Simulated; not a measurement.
## Geometry relaxation, with input and output: GaHClO

The run: geometry relaxation of GaHClO, multiplicity 2. Method and program: B3LYP/def2-SVP, UKS.

Figures and captions count atoms from 1; the log counts them from 0 in places.

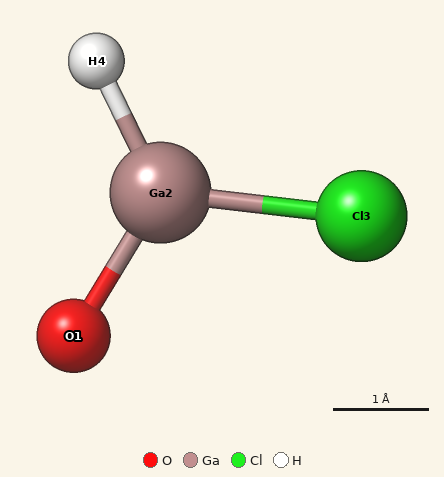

Fig. 1: The input geometry (ball-and-stick view, seen on its broad side; atoms are numbered from 1 in the order of the input). Sticks mark near contacts. Bond lengths as drawn: Cl–Ga 2.14 Å, Ga–H 1.54 Å and Ga–O 1.77 Å.

### Key numbers

```json
{"quantity": "outcome", "value": "converged"}
{"quantity": "total energy", "value": "−2460.479913 hartree"}
{"quantity": "basis functions", "value": "69"}
{"quantity": "largest force", "value": "0.006 eV/Å"}
{"quantity": "⟨S²⟩", "value": "0.754"}
{"quantity": "SCF solution under orbital rotations", "value": "stable"}
{"quantity": "dipole moment", "value": "1.91 D"}
{"quantity": "hardware", "value": "1 thread of Arm Neoverse V2, 128 GiB of memory available, shared host"}
{"quantity": "wall time", "value": "25 s"}
{"quantity": "peak memory", "value": "0.2 GiB"}
```

### Input
```yaml
basis:
  gaussian:
    orbitals: def2-SVP
crystal:
  periodic: [false, false, false]
  atoms:
    - {symbol: O, position_ang: [-1.152400, 0.516000, -0.496900]}
    - {symbol: Ga, position_ang: [0.470000, 0.208100, 0.146200]}
    - {symbol: Cl, position_ang: [0.927500, -1.856600, 0.504600]}
    - {symbol: H, position_ang: [1.477200, 1.340600, 0.426900]}
magnetization:
  spin_polarized: true
  initial_magnetization: 1
hamiltonian:
  xc: {name: B3LYP}
relax: {}
```

Launch command:
```bash
dft run in.yaml --threads 1 --pin off --max-ram 3480MiB --events-out events.jsonl --progress --plain --runs-dir runs
```

### Log
```
The last accepted step is kept in runs//last_step.txt (removed where the run ends without a failure and the disk answers)
Functional definition: B3LYP
  name "B3LYP"
  parameter a0 = 0.2
  parameter ax = 0.72
  parameter ac = 0.81
  exchange = (1 - a0 - ax)*slater_x + ax*b88_x + a0*exact_x
  correlation = (1 - ac)*vwn_rpa_c + ac*lyp_c
698 factors; integrals over basis functions are off by at most 2.7e-4 eV
mean field evaluation 1: about -66936.5499 eV, gradient 5.4e1 eV
mean field evaluation 2: about -66725.2705 eV, gradient 1.4e2 eV
mean field evaluation 4: about -66948.8775 eV, gradient 2.8e1 eV
mean field evaluation 8: about -66953.0464 eV, gradient 9.2e-1 eV
mean field evaluation 16: about -66953.0543 eV, gradient 1.5e-3 eV
mean field evaluation 32: about -66952.9672 eV, gradient 6.8e-1 eV
mean field -66953.05434901 eV, -2460.4793649159 hartree, gradient 8.4e-6 eV, S^2 0.754112; 4 other end points of the search recorded, 0 dependent functions left out
the calculation of the forces begins
reference -66953.05456011 eV, -2460.4793726737 hartree; 29, 28 occupied and 40, 41 virtual orbitals, 698 factors
relax step   1: F+E_penalty+E_count = -66953.05434901 eV  Δ(F+E_penalty+E_count) = +0.000e0 eV  max|allowed force component| = 7.055e-1 eV/Å  Δτ_max = 0.0000 Å  (74 SCF iters, accepted)
these checks for a lower state are left out or cut short: starts, cluster_reference, orbital_swaps, neighbouring_geometries, increment
698 factors; integrals over basis functions are off by at most 2.8e-4 eV
mean field -66953.06585628 eV, -2460.4797878002 hartree, gradient 8.2e-6 eV, S^2 0.754184; 0 other end points of the search recorded, 0 dependent functions left out
the calculation of the forces begins
reference -66953.06606750 eV, -2460.4797955625 hartree; 29, 28 occupied and 40, 41 virtual orbitals, 698 factors
relax step   2: F+E_penalty+E_count = -66953.06585628 eV  Δ(F+E_penalty+E_count) = -1.151e-2 eV  max|allowed force component| = 3.499e-1 eV/Å  Δτ_max = 0.0194 Å  (39 SCF iters, accepted)
these checks for a lower state are left out or cut short: starts, cluster_reference, orbital_swaps, neighbouring_geometries, increment
698 factors; integrals over basis functions are off by at most 2.9e-4 eV
mean field -66953.06903971 eV, -2460.4799047894 hartree, gradient 1.2e-5 eV, S^2 0.754257; 0 other end points of the search recorded, 0 dependent functions left out
the calculation of the forces begins
reference -66953.06925079 eV, -2460.4799125464 hartree; 29, 28 occupied and 40, 41 virtual orbitals, 698 factors
relax step   3: F+E_penalty+E_count = -66953.06903971 eV  Δ(F+E_penalty+E_count) = -3.183e-3 eV  max|allowed force component| = 1.880e-2 eV/Å  Δτ_max = 0.0104 Å  (37 SCF iters, accepted)
these checks for a lower state are left out or cut short: starts, cluster_reference, orbital_swaps, neighbouring_geometries, increment
698 factors; integrals over basis functions are off by at most 2.9e-4 eV
mean field evaluation 64: about -66953.0691 eV, gradient 1.4e-5 eV
mean field -66953.06906088 eV, -2460.4799055671 hartree, gradient 1.4e-5 eV, S^2 0.754259; 0 other end points of the search recorded, 0 dependent functions left out
the calculation of the forces begins
reference -66953.06927195 eV, -2460.4799133237 hartree; 29, 28 occupied and 40, 41 virtual orbitals, 698 factors
relax step   4: F+E_penalty+E_count = -66953.06906088 eV  Δ(F+E_penalty+E_count) = -2.116e-5 eV  max|allowed force component| = 5.837e-3 eV/Å  Δτ_max = 0.0017 Å  (34 SCF iters, accepted)
698 factors; integrals over basis functions are off by at most 2.9e-4 eV
mean field evaluation 96: about -66952.8480 eV, gradient 3.5e0 eV
```

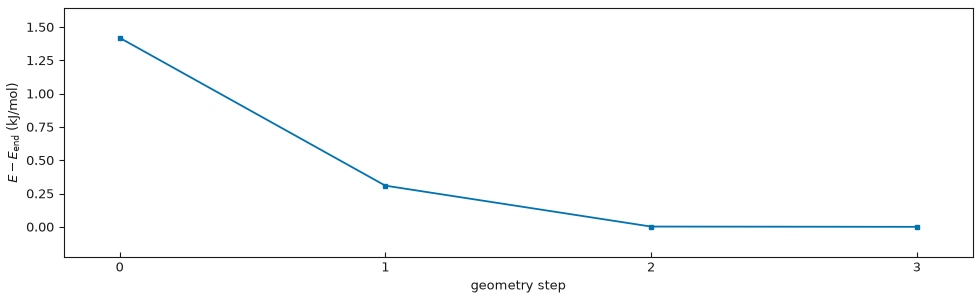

Fig. 2: Progress of the relaxation, step by step (the first geometry is step 0 here and step 1 in the log).

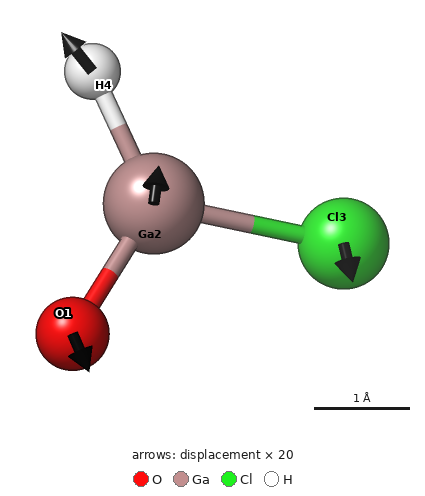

Fig. 3: The starting structure with the displacements as black arrows, magnified 20 times (ball-and-stick view, seen at a tilt). The two geometries are laid on each other by the best rigid fit. H4 moves most after the best rigid fit: 0.026 Å. Largest moves by element: H 0.026 Å, O 0.022 Å, Cl 0.022 Å, Ga 0.022 Å. Among the contacts that change: O1–Ga2 1.772 → 1.805 Å, Ga2–H4 1.541 → 1.549 Å, Ga2–Cl3 2.145 → 2.152 Å. After 3 geometry steps the energy has fallen by 1.42 kJ/mol. Largest force component: 0.71 eV/Å at the start, 0.0058 eV/Å at the end. (Atoms are counted from 1 in the order of the input.)

```
mean field -66953.06906088 eV, -2460.4799055671 hartree, gradient 1.4e-5 eV, S^2 0.754259; 5 other end points of the search recorded, 0 dependent functions left out
the calculation of the forces begins
reference -66953.06927195 eV, -2460.4799133237 hartree; 29, 28 occupied and 40, 41 virtual orbitals, 698 factors
Total energy: -66953.06927195 eV, -2460.4799133237 hartree
Atom 0 at    -1.167413     0.499757    -0.501129 Å, force    -0.000097     0.001378    -0.000192 eV/Å
Atom 1 at     0.489721     0.213004     0.153207 Å, force     0.001348    -0.005837     0.001134 eV/Å
Atom 2 at     0.910965    -1.868872     0.499435 Å, force    -0.000720     0.002274    -0.000504 eV/Å
Atom 3 at     1.489027     1.364211     0.429288 Å, force    -0.000532     0.002185    -0.000439 eV/Å
Dipole moment:     0.289866     0.259433     0.086722 e Å
```

### Trajectory as extended XYZ (Å, eV, eV/Å), 4 frames, from step=1 to step=4
```
4
Properties=species:S:1:pos:R:3:forces:R:3 step=1 energy=-66953.05435
O    -1.1524    0.5160   -0.4969   -0.7055   0.1020  -0.2768
Ga    0.4700    0.2081    0.1462    0.6470  -0.0839   0.2529
Cl    0.9275   -1.8566    0.5046   -0.0135  -0.1382   0.0073
H     1.4772    1.3406    0.4269    0.0721   0.1202   0.0166
4
Properties=species:S:1:pos:R:3:forces:R:3 step=2 energy=-66953.06586
O    -1.1592    0.5038   -0.4984   -0.3448   0.0520  -0.1355
Ga    0.4814    0.2122    0.1501    0.3499  -0.0560   0.1378
Cl    0.9151   -1.8662    0.5008   -0.0102  -0.0132  -0.0027
H     1.4850    1.3583    0.4283    0.0050   0.0172   0.0003
4
Properties=species:S:1:pos:R:3:forces:R:3 step=3 energy=-66953.06904
O    -1.1674    0.4980   -0.5010   -0.0142   0.0069  -0.0060
Ga    0.4895    0.2141    0.1531    0.0188  -0.0133   0.0082
Cl    0.9101   -1.8683    0.4990   -0.0004   0.0055  -0.0006
H     1.4901    1.3643    0.4297   -0.0042   0.0009  -0.0016
4
Properties=species:S:1:pos:R:3:forces:R:3 step=4 energy=-66953.06906
O    -1.1674    0.4998   -0.5011   -0.0001   0.0014  -0.0002
Ga    0.4897    0.2130    0.1532    0.0013  -0.0058   0.0011
Cl    0.9110   -1.8689    0.4994   -0.0007   0.0023  -0.0005
H     1.4890    1.3642    0.4293   -0.0005   0.0022  -0.0004
```

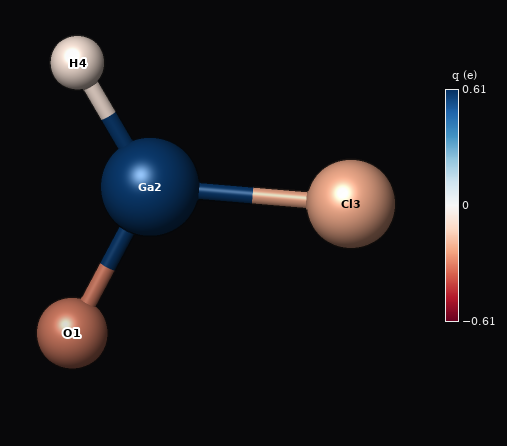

Fig. 4: Mulliken charges, as the colour of each atom (ball-and-stick view, seen at a tilt; atoms are numbered from 1 in the order of the input). By element: O −0.29, Ga +0.58, Cl −0.22 and H −0.07 e.
